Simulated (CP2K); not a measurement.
# CH5B (BH2Me) at GFN2-xTB

What is the energy difference between two shapes of CH5B (BH2Me) at GFN2-xTB? The job is set up through an ASE script.

Program for the calculation: CP2K 2026.2.

3 further runs of the same task are left out: 3 set aside as unsound or not needed.

### Step 1. The system as given

CH5B: 7 atoms, total charge 0, spin state singlet. As SMILES, `[H]B([H])C`. The coordinates come from a GFN2-xTB relaxation.

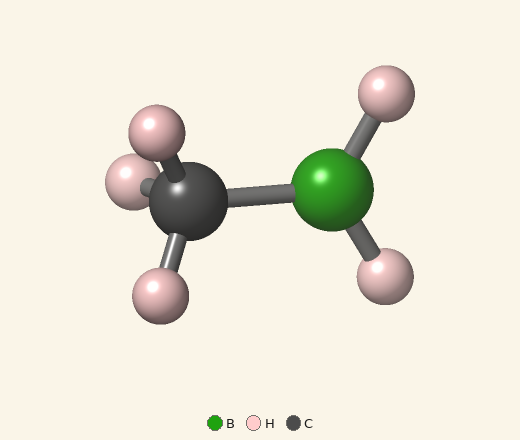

The structure, seen from a chosen angle (boron green, hydrogen pink, carbon dark grey).

### Step 2. Energy and forces at GFN2-xTB

molecule.xyz reads:

```xyz
7

B      0.444840     0.781100     0.006260
H      1.614940     0.782320     0.008990
H     -0.129680     1.798100    -0.061390
C     -0.337160    -0.573970     0.039720
H     -0.405600    -0.929380    -0.991140
H     -1.358290    -0.496260     0.405500
H      0.170950    -1.361910     0.592050
```

job.py reads:

```python
import numpy as np
from ase.io import read
from ase.calculators.cp2k import CP2K

atoms = read("molecule.xyz")
atoms.set_cell([15.0, 15.2, 13.6])
atoms.center()
template = """
&FORCE_EVAL
    METHOD QUICKSTEP
    &DFT
        CHARGE 0
        MULTIPLICITY 1
        ! Quickstep
        &QS
            METHOD XTB
            EPS_DEFAULT 1.0E-10
            &XTB
                GFN_TYPE TBLITE
                &TBLITE
                    METHOD GFN2
                &END TBLITE
                CHECK_ATOMIC_CHARGES F
            &END XTB
        &END QS
        &POISSON
            PERIODIC NONE
            POISSON_SOLVER ANALYTIC
        &END POISSON
        ! self-consistent field
        &SCF
            SCF_GUESS ATOMIC
            EPS_SCF 1.0E-06
            MAX_SCF 150
            ADDED_MOS 8
            &DIAGONALIZATION
                ALGORITHM STANDARD
            &END DIAGONALIZATION
            &MIXING
                METHOD DIRECT_P_MIXING
                ALPHA 0.4
            &END MIXING
        &END SCF
        ! extra output
        &PRINT
            &MOMENTS
                PERIODIC F
                REFERENCE COM
                MAX_MOMENT 1
            &END MOMENTS
            &MO ON
                ENERGIES T
                OCCUPATION_NUMBERS T
                NDIGITS 6
                &EACH
                    QS_SCF 0
                &END EACH
                ADD_LAST NUMERIC
            &END MO
            &HIRSHFELD OFF
            &END HIRSHFELD
        &END PRINT
    &END DFT
    &SUBSYS
    &END SUBSYS
&END FORCE_EVAL
"""
cp2k = CP2K(command="cp2k.psmp -s", label="gas", inp=template, basis_set=None, basis_set_file=None, potential_file=None, pseudo_potential=None, xc=None, cutoff=None, max_scf=None, charge=None, uks=False,
            force_eval_method=None, print_level="LOW", poisson_solver=None, stress_tensor=False)
atoms.calc = cp2k
e = atoms.get_potential_energy()
f = atoms.get_forces()
print(f"energy = {e:.6f} eV")
print("forces (eV/angstrom):")
for s, v in zip(atoms.get_chemical_symbols(), f):
    print(f"{s:2s} {v[0]:10.5f} {v[1]:10.5f} {v[2]:10.5f}")
```

Command:

```
$ OMP_NUM_THREADS=1 python job.py
```

What it wrote:

```text
energy = -160.614266 eV
forces (eV/angstrom):
B    -0.00449   -0.00428    0.00473
H     0.00029    0.00022    0.00012
H     0.00086   -0.00218   -0.00214
C     0.00416   -0.00454   -0.00315
H    -0.00146    0.00246   -0.00266
H     0.00975   -0.00271    0.00337
H    -0.00912    0.01104   -0.00028
```

gas.out:

```text
CP2K| version string:                                       CP2K version 2026.2
 CP2K| Input file name                                                   gas.inp

[... 16 lines left out ...]
 *** WARNING in qs_kind_types.F:2330 :: Information provided in the input ***
[... 65 lines left out ...]
  Step     Update method      Time    Convergence         Total energy    Change
[... 18 lines left out ...]
  Repulsive potential energy:                                   0.08760116417232
[... 2 lines left out ...]
  Non-self consistent dispersion energy:                        0.00000012972031
[... 4 lines left out ...]
  Total energy:                                                -5.90246592175909
[... 3 lines left out ...]
 TB_DIPOLE| Ref. Point [Bohr]      13.97460855      14.04079553      13.26102666
[... 2 lines left out ...]
 TB_DIPOLE| Derivative [a.u.]       0.00000000       0.00000000       0.00000000
[... 39 lines left out ...]
 -------------------------------------------------------------------------------
```

It took 1.2 s on 1 thread of Arm Neoverse N1, shared host; peak memory 0.14 GiB.

### Step 3. The distorted shape at the same level

molecule.xyz reads:

```xyz
7

B      0.432649     0.781952     0.014678
H      1.616431     0.810183     0.029241
H     -0.135338     1.812103    -0.070932
C     -0.349086    -0.591643     0.044422
H     -0.451549    -0.938847    -0.978751
H     -1.327435    -0.471146     0.437122
H      0.157748    -1.369638     0.590346
```

calc.py reads:

```python
import numpy as np
from ase.io import read
from ase.calculators.cp2k import CP2K

atoms = read("molecule.xyz")
atoms.set_cell([14.9, 15.2, 13.6])
atoms.center()
inp = """
&FORCE_EVAL
  METHOD QS
  &DFT
    CHARGE 0
    MULTIPLICITY 1
    &QS
      METHOD XTB
      EPS_DEFAULT 1.0E-10
      &XTB
        GFN_TYPE TBLITE
        &TBLITE
          METHOD GFN2
        &END TBLITE
        CHECK_ATOMIC_CHARGES F
      &END XTB
    &END QS
    &POISSON
      PERIODIC NONE
      POISSON_SOLVER ANALYTIC
    &END POISSON
    &SCF
      SCF_GUESS ATOMIC
      EPS_SCF 1.0E-06
      MAX_SCF 150
      ADDED_MOS 8
      &DIAGONALIZATION
        ALGORITHM STANDARD
      &END DIAGONALIZATION
      &MIXING
        METHOD DIRECT_P_MIXING
        ALPHA 0.4
      &END MIXING
    &END SCF
    &PRINT
      &MOMENTS
        PERIODIC F
        REFERENCE COM
        MAX_MOMENT 1
      &END MOMENTS
      &MO ON
        ENERGIES T
        OCCUPATION_NUMBERS T
        NDIGITS 6
        &EACH
          QS_SCF 0
        &END EACH
        ADD_LAST NUMERIC
      &END MO
      &HIRSHFELD OFF
      &END HIRSHFELD
    &END PRINT
  &END DFT
  &SUBSYS
  &END SUBSYS
&END FORCE_EVAL
"""
calculator = CP2K(command="cp2k.psmp -s", label="mol", inp=inp, basis_set=None, basis_set_file=None, potential_file=None, pseudo_potential=None, xc=None, cutoff=None, max_scf=None, charge=None, uks=False,
            force_eval_method=None, print_level="LOW", poisson_solver=None, stress_tensor=False)
atoms.calc = calculator
e = atoms.get_potential_energy()
f = atoms.get_forces()
print(f"energy = {e:.6f} eV")
print("forces (eV/angstrom):")
for s, v in zip(atoms.get_chemical_symbols(), f):
    print(f"{s:2s} {v[0]:10.5f} {v[1]:10.5f} {v[2]:10.5f}")
```

Command:

```
$ OMP_NUM_THREADS=1 python calc.py
```

What it wrote:

```text
energy = -160.588127 eV
forces (eV/angstrom):
B     0.23766   -0.01442   -0.08982
H    -0.31056   -0.07657    0.01826
H     0.02159   -0.25189    0.02524
C     0.76643    0.67155   -0.21873
H    -0.01546   -0.06179   -0.16623
H    -0.88195   -0.03017    0.29797
H     0.18229   -0.23672    0.13331
```

mol.out:

```text
CP2K| version string:                                       CP2K version 2026.2
 CP2K| Input file name                                                   mol.inp

[... 16 lines left out ...]
 *** WARNING in qs_kind_types.F:2330 :: Information provided in the input ***
[... 65 lines left out ...]
  Step     Update method      Time    Convergence         Total energy    Change
[... 18 lines left out ...]
  Repulsive potential energy:                                   0.09033965044681
[... 2 lines left out ...]
  Non-self consistent dispersion energy:                        0.00000013217786
[... 4 lines left out ...]
  Total energy:                                                -5.90150532696545
[... 3 lines left out ...]
 TB_DIPOLE| Ref. Point [Bohr]      13.82868577      14.02449770      13.26455827
[... 2 lines left out ...]
 TB_DIPOLE| Derivative [a.u.]       0.00000000       0.00000000       0.00000000
[... 39 lines left out ...]
 -------------------------------------------------------------------------------
```

Wall time 1.2 s (1 thread of Arm Neoverse N1, shared host); peak memory 0.14 GiB.

### Step 4. What came out

At GFN2-xTB:

```
                                                  quantity        value
                                 first shape: total energy  -5.90247 Eh
    first shape: dipole moment (from atomic charges alone)       0.37 D
                                  first shape: HOMO energy    -11.34 eV
                                  first shape: LUMO energy     -6.77 eV
                                first shape: HOMO–LUMO gap      4.57 eV
                             distorted shape: total energy  -5.90151 Eh
distorted shape: dipole moment (from atomic charges alone)       0.41 D
                              distorted shape: HOMO energy    -11.34 eV
                              distorted shape: LUMO energy     -6.82 eV
                            distorted shape: HOMO–LUMO gap      4.52 eV
                    energy change with the atoms displaced     0.026 eV
```

**Reading.** With the atoms displaced the energy rises by 0.03 eV (0.6 kcal/mol). The dipole (first shape) comes from point charges on the atoms alone, without atomic dipoles, so it is partial. The dipole (distorted shape) comes from point charges on the atoms alone, without atomic dipoles, so it is partial.
